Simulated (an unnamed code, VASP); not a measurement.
# TiS2 (bilayer of 1T-TiS2 monolayer): VASP beside the unnamed code, part 2 of 2

Aim: how closely do two programs agree when they are given the same cell, functional and k mesh?

VASP 6.6.1 and the unnamed code.

So far. Step 4 (Side by side): The forces differ by 1.6 meV/Å r.m.s., which is 1.9 % of the r.m.s. force of 0.08 eV/Å (both taken over all components).

## (6) VASP: band structure, PBE with D3(BJ)

Level of this step: PBE with D3(BJ), no spin polarisation; plane waves and PAW (Ti, S) (VASP).

The same cell, functional, mesh and smearing now go to VASP, with its own data sets and cutoff.

The input, INCAR:

```
SYSTEM = TiS2
PREC = Normal
ENCUT = 350
EDIFF = 1E-06
NELM = 120
ISMEAR = 0
SIGMA = 0.03
LREAL = .FALSE.
ALGO = Fast
GGA = PE
IVDW = 12
NBANDS = 22
LASPH = .TRUE.
LORBIT = 11
LWAVE = .FALSE.
LCHARG = .FALSE.
KPAR = 4
IDIPOL = 3
LDIPOL = .TRUE.
DIPOL = 0.5 0.5 0.5
LVHAR = .TRUE.
LVACPOTAV = .TRUE.
NEDOS = 1500
```

The input, POSCAR:

```
TiS2
1.0
    3.3581736348      0.0000000000      0.0000000000
   -1.6790868174      2.9082636780      0.0000000000
    0.0000000000      0.0000000000     25.8451710360
Ti S
2 4
Direct
    0.0000000000      0.0000000000      0.3922724015
    0.0000000000      0.0000000000      0.6077275985
    0.3333333300      0.6666666700      0.3365486767
    0.6666666700      0.3333333300      0.4475918889
    0.3333333300      0.6666666700      0.5524081111
    0.6666666700      0.3333333300      0.6634513233
```

The input, KPOINTS:

```
Automatic mesh
0
Gamma
12 12 1
0 0 0
```

The input, KPOINTS_OPT:

```
Line mode
14
Line-mode
Reciprocal
  0.00000000   0.00000000   0.00000000 GAMMA
  0.50000000   0.00000000   0.00000000 M

  0.50000000   0.00000000   0.00000000 M
  0.33333333   0.33333333   0.00000000 K

  0.33333333   0.33333333   0.00000000 K
  0.00000000   0.00000000   0.00000000 GAMMA
```

The projector-augmented-wave data sets are Ti and S (PBE family, release 64).

Command:

```sh
$ mpirun -np 4 vasp_std
```

Numbers of over 12 decimals in the logs are rounded to 6 here.

Output:

```text
[... set-up lines as in an earlier step ...]
 entering main loop
       N       E                     dE             d eps       ncg     rms          rms(c)
DAV:   1     0.239728871920E+03    0.23973E+03   -0.90114E+03   836   0.833E+02
DAV:   2    -0.303037498740E+01   -0.24276E+03   -0.23289E+03  1172   0.217E+02
DAV:   3    -0.453559929532E+02   -0.42326E+02   -0.40947E+02  1094   0.988E+01
DAV:   4    -0.468530539852E+02   -0.14971E+01   -0.14655E+01  1048   0.217E+01
[...]
RMM:  27    -0.394645617641E+02   -0.19683E-05   -0.88418E-07   510   0.494E-03    0.123E-03
RMM:  28    -0.394645643731E+02   -0.26090E-05   -0.26916E-07   492   0.306E-03    0.192E-03
RMM:  29    -0.394645645007E+02   -0.12764E-06   -0.25689E-08   204   0.124E-03
 -----------------------------------------------------------------------------
|                                                                             |
|           W    W    AA    RRRRR   N    N  II  N    N   GGGG   !!!           |
|           W    W   A  A   R    R  NN   N  II  NN   N  G    G  !!!           |
[...]
-----------------------------------------------------------------------------

   1 F= -.41505651E+02 E0= -.41505353E+02  d E =-.595756E-03
 Start KPOINTS_OPT (optional k-point list driver)
k-point batch [1-19\42]
       N       E                     dE             ncg
DAV:   1     0.360962487628E+03   -0.10224E+05      836
DAV:   2    -0.331180093503E+04   -0.36728E+04     1026
DAV:   3    -0.395440922488E+04   -0.64261E+03     1148
DAV:   4    -0.399118712594E+04   -0.36778E+02     1056
[...]
DAV:   8    -0.399334800198E+04   -0.14095E-03      868
DAV:   9    -0.399334800727E+04   -0.52966E-05      640
DAV:  10    -0.399334800758E+04   -0.30837E-06      454
[...]
k-point batch [39-42\42]
       N       E                     dE             ncg
DAV:   1     0.121195408717E+05   -0.12423E+03      176
DAV:   2     0.114307687629E+05   -0.68877E+03      214
DAV:   3     0.113174769069E+05   -0.11329E+03      248
DAV:   4     0.113069460457E+05   -0.10531E+02      274
DAV:   5     0.113056432978E+05   -0.13027E+01      224
DAV:   6     0.113056091754E+05   -0.34122E-01      270
DAV:   7     0.113056085715E+05   -0.60385E-03      224
DAV:   8     0.113056085510E+05   -0.20533E-04      244
DAV:   9     0.113056085503E+05   -0.69547E-06      146
```

OUTCAR, selected parts (step 6):

```text
 Edisp (eV)   -2.04109

  Total      -0.27681    -0.27681    -0.07841     0.00000     0.00000     0.00000
  in kB      -1.75699    -1.75699    -0.49769     0.00000     0.00000     0.00000
  external pressure =       -1.34 kB  Pullay stress =        0.00 kB

 POSITION                                       TOTAL-FORCE (eV/Angst)
 -----------------------------------------------------------------------------------
      0.00000      0.00000     10.13835        -0.000000     -0.000000      0.005738
      0.00000      0.00000     15.70682        -0.000000      0.000000     -0.005738
     -0.00000      1.93884      8.69816        -0.000000      0.000000      0.003385
      1.67909      0.96942     11.56809         0.000000      0.000000     -0.008100
     -0.00000      1.93884     14.27708        -0.000000      0.000000      0.008100
      1.67909      0.96942     17.14701         0.000000     -0.000000     -0.003385
 -----------------------------------------------------------------------------------
    total drift:                                0.000000      0.000000      0.000000

  FREE ENERGIE OF THE ION-ELECTRON SYSTEM (eV)
  ---------------------------------------------------
  free  energy   TOTEN  =       -41.5056506586 eV

  energy  without entropy=      -41.5050549031  energy(sigma->0) =      -41.50535278

[... 2 parts as in an earlier step ...]

[... 1 further part left out ...]
[key lines of the parts left out:]
E-fermi :  -1.4618
```

## (7) Side by side

Compared:

| quantity | unnamed code | VASP | difference |
| --- | --- | --- | --- |
| work function, lower of the two faces (eV) | 5.79 | 5.81 | -0.02 |
| work function, higher of the two faces (eV) | 5.79 | 5.81 | -0.02 |

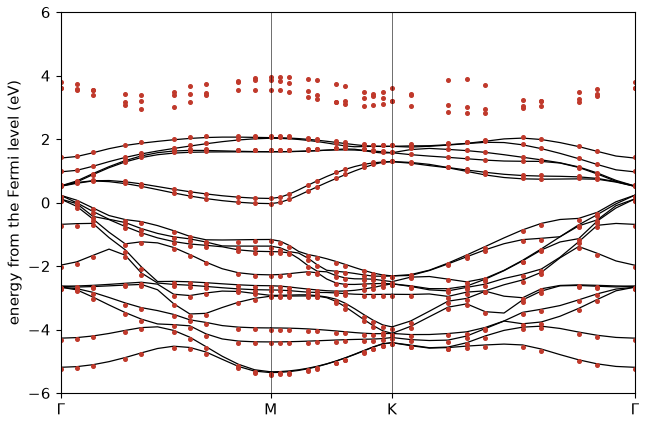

Bands from VASP (lines) and levels from the unnamed code (dots). Dots without a line are higher empty bands that the VASP plot leaves out.

At this near-relaxed geometry the largest component of a force difference is 14 meV/Å. Levels from 3 eV below to 2 eV above the Fermi level differ by 35 meV r.m.s. and 68 meV at most; each VASP level is matched to the nearest of the unnamed code, which flatters the figure a little.

## (8) Outcome

```
r.m.s. force difference (single point, PBE with D3(BJ))                            : 1.6 meV/Å
r.m.s. difference of levels near the Fermi level (band structure, PBE with D3(BJ)) : 35 meV
```

The r.m.s. difference of levels near the Fermi level is 35 meV (band structure, PBE with D3(BJ)), within the 80 meV picked in this series as the mark of a large difference. Differences of this kind measure data sets and numerical settings, not the functional's error against experiment.

[Lines on the potential files, build, host, timing and source positions are cut from VASP's logs without a mark.]

[Logs are printed without paths, hosts, clocks, repeated set-up lines and the standing remarks that a program may print on its own settings, such as how far it seeks lower states.]

[Hosts, paths, dates, database ids (printed as entryN), source tags and the programs' standing remarks are cut or masked in the printed files.]
